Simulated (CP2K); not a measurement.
# C3H4N (SMILES C=[C]N=C) at PM6

Aim: the vertical electron affinity of C3H4N at PM6, from 2 runs. 

Program for the calculation: CP2K 2026.2.

4 further runs of the same task are left out: 1 that didn't finish, 3 set aside as unsound or not needed.

## (1) Starting point

The species is C3H4N (8 atoms), meant as a doublet with charge 0. SMILES: `C=[C]N=C`. Geometry: relaxed at GFN2-xTB.

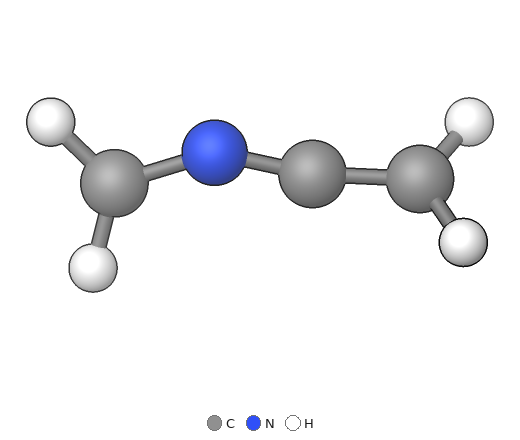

The structure, seen from a chosen angle (carbon grey, nitrogen blue, hydrogen white).

## (2) The energy at PM6

calc.inp reads:

```
&GLOBAL
  PROJECT calc
  RUN_TYPE ENERGY
  PRINT_LEVEL MEDIUM
&END

&FORCE_EVAL
  METHOD QUICKSTEP
  &DFT
    MULTIPLICITY 2
    LSD T
    &QS
      METHOD PM6
      EPS_DEFAULT 1.0E-10
      &SE
        &COULOMB
          CUTOFF [angstrom] 50
          RC_RANGE [angstrom] 0
        &END
        &EXCHANGE
          CUTOFF [angstrom] 50
          RC_RANGE [angstrom] 0
        &END
      &END
    &END
    &POISSON
      PERIODIC NONE
      POISSON_SOLVER ANALYTIC
    &END
    &SCF
      SCF_GUESS ATOMIC
      EPS_SCF 1.0E-07
      MAX_SCF 150
      ADDED_MOS 8
      &DIAGONALIZATION
        ALGORITHM STANDARD
      &END
      &MIXING
        METHOD DIRECT_P_MIXING
        ALPHA 0.4
      &END
    &END
    &PRINT
      &MOMENTS
        PERIODIC F
        REFERENCE COM
        MAX_MOMENT 1
      &END
      &MO ON
        ENERGIES T
        OCCUPATION_NUMBERS T
        NDIGITS 6
        &EACH
          QS_SCF 0
        &END
        ADD_LAST NUMERIC
      &END
      &HIRSHFELD OFF
      &END
    &END
  &END
  &SUBSYS
    &CELL
      ABC 14.7 16.4 14
      PERIODIC NONE
    &END
    &COORD
      UNIT bohr
      C     -1.4708305     3.1629102     0.3405664
      C     -0.2800385     1.0123830     0.1451310
      N      1.1097606    -0.8201978     0.1996496
      C      1.4182961    -3.1929568    -0.3355776
      H     -1.9874439     3.9413640     2.1499036
      H     -2.0460254     4.2051131    -1.3108841
      H      0.2756355    -4.1561314    -1.7235247
      H      2.9806461    -4.1524842     0.5347358
    &END
    &TOPOLOGY
      &CENTER_COORDINATES
      &END
    &END
  &END
&END
```

Run with:

```sh
$ OMP_NUM_THREADS=1 cp2k.psmp calc.inp > calc.out
```

The program printed:

```text
CP2K| version string:                                       CP2K version 2026.2
[...]
 GLOBAL| Method name                                                        CP2K
[...]
 GLOBAL| Run type                                                         ENERGY
[...]
                             - Atoms:                                          8
[...]
                             - Spherical basis functions:                     20
[...]
 Number of electrons:                                                         11
[...]
     1 P_Mix/Diag. 0.40E+00    0.0     0.36376404       -15.8078239129 -1.58E+01
[...]
    46 DIIS/Diag.  0.77E-07    0.0     0.00000010       -22.0085588338 -9.95E-14
  *** SCF run converged in    46 steps ***
  Core-core repulsion energy [eV]:                           1202.23267143462499
  Core Hamiltonian energy [eV]:                              -957.23441379183646
  Two-electron integral energy [eV]:                        -1687.76320039697612
  Electronic energy [eV]:                                   -1801.11601399032452
  Total energy [eV]:                                         -598.88334255569964
  Atomic reference energy [eV]:                               601.71305897011848
  Heat of formation [kcal/mol]:                                65.25481589554346
[...]
 SE_DIPOLE| Moment [Debye]          0.26143840       0.91207154       0.34710920
 SE_DIPOLE| Derivative [a.u.]       0.00000000       0.00000000       0.00000000
 ENERGY| Total FORCE_EVAL ( QS ) energy [hartree]            -22.008558833784008
[...]
```

It took 0.3 s on 1 thread of Arm Neoverse V2, shared host.

## (3) The singlet anion at the same level

calc.inp reads:

```
&GLOBAL
   PROJECT calc
   RUN_TYPE ENERGY
   PRINT_LEVEL MEDIUM
&END GLOBAL

&FORCE_EVAL
   METHOD QS
   &DFT
      CHARGE -1
      MULTIPLICITY 1
      &QS
         METHOD PM6
         EPS_DEFAULT 1.0E-10
         &SE
            &COULOMB
               CUTOFF [angstrom] 50
               RC_RANGE [angstrom] 0
            &END COULOMB
            &EXCHANGE
               CUTOFF [angstrom] 50
               RC_RANGE [angstrom] 0
            &END EXCHANGE
         &END SE
      &END QS
      &POISSON
         PERIODIC NONE
         POISSON_SOLVER ANALYTIC
      &END POISSON
      &SCF
         SCF_GUESS ATOMIC
         EPS_SCF 1.0E-07
         MAX_SCF 100
         ADDED_MOS 2
         &DIAGONALIZATION
            ALGORITHM STANDARD
         &END DIAGONALIZATION
         &MIXING
            METHOD DIRECT_P_MIXING
            ALPHA 0.4
         &END MIXING
      &END SCF
      &PRINT
         &MOMENTS
            PERIODIC F
            REFERENCE COM
            MAX_MOMENT 1
         &END MOMENTS
         &MO ON
            ENERGIES T
            OCCUPATION_NUMBERS T
            NDIGITS 6
            &EACH
               QS_SCF 0
            &END EACH
            ADD_LAST NUMERIC
         &END MO
         &HIRSHFELD OFF
         &END HIRSHFELD
      &END PRINT
   &END DFT
   &SUBSYS
      &CELL
         ABC [angstrom] 14.7 16.4 14
         PERIODIC NONE
      &END CELL
      &COORD
         UNIT bohr
         C     -1.4708305     3.1629102     0.3405664
         C     -0.2800385     1.0123830     0.1451310
         N      1.1097606    -0.8201978     0.1996496
         C      1.4182961    -3.1929568    -0.3355776
         H     -1.9874439     3.9413640     2.1499036
         H     -2.0460254     4.2051131    -1.3108841
         H      0.2756355    -4.1561314    -1.7235247
         H      2.9806461    -4.1524842     0.5347358
      &END COORD
      &TOPOLOGY
         &CENTER_COORDINATES
         &END CENTER_COORDINATES
      &END TOPOLOGY
   &END SUBSYS
&END FORCE_EVAL
```

Run with:

```sh
$ OMP_NUM_THREADS=1 cp2k.psmp -i calc.inp > calc.out 2>&1
```

The program printed:

```text
CP2K| version string:                                       CP2K version 2026.2
[...]
 GLOBAL| Method name                                                        CP2K
[...]
 GLOBAL| Run type                                                         ENERGY
[...]
                             - Atoms:                                          8
[...]
                             - Spherical basis functions:                     20
[...]
 Number of electrons:                                                         22
[...]
     1 P_Mix/Diag. 0.40E+00    0.0     0.78022961       -15.9690145998 -1.60E+01
[...]
    24 DIIS/Diag.  0.68E-07    0.0     0.00000006       -22.0440406188 -1.56E-13
  *** SCF run converged in    24 steps ***
  Core-core repulsion energy [eV]:                           1202.23267143462499
  Core Hamiltonian energy [eV]:                              -989.69725428378263
  Two-electron integral energy [eV]:                        -1624.76853635460748
  Electronic energy [eV]:                                   -1802.08152246108648
  Total energy [eV]:                                         -599.84885102646138
  Atomic reference energy [eV]:                               601.71305897011848
  Heat of formation [kcal/mol]:                                42.98965985937328
[...]
 SE_DIPOLE| Moment [Debye]          0.15442416      -0.19928146       0.09228547
 SE_DIPOLE| Derivative [a.u.]       0.00000000       0.00000000       0.00000000
 ENERGY| Total FORCE_EVAL ( QS ) energy [hartree]            -22.044040618755012
[...]
```

Wall time 0.24 s (1 thread of Arm Neoverse V2, shared host).

## (4) Summary of results

At PM6:

| quantity | value |
| --- | --- |
| doublet C3H4N: total energy | -22.00856 Eh |
| doublet C3H4N: dipole moment | 1.01 D |
| doublet C3H4N: HOMO energy (highest over α and β) | -8.43 eV |
| doublet C3H4N: LUMO energy (lowest over α and β) | -0.55 eV |
| doublet C3H4N: heat of formation | 65.3 kcal/mol |
| singlet anion: total energy | -22.04404 Eh |
| singlet anion: HOMO energy | -1.40 eV |
| singlet anion: LUMO energy | 7.19 eV |
| singlet anion: HOMO–LUMO gap | 8.59 eV |
| singlet anion: heat of formation | 43.0 kcal/mol |
| vertical electron affinity (to the singlet anion) | 0.966 eV |

In words: At fixed nuclei the extra electron is bound by 0.97 eV (22.3 kcal/mol). A minimal valence basis can't be trusted even for the sign of an electron affinity.
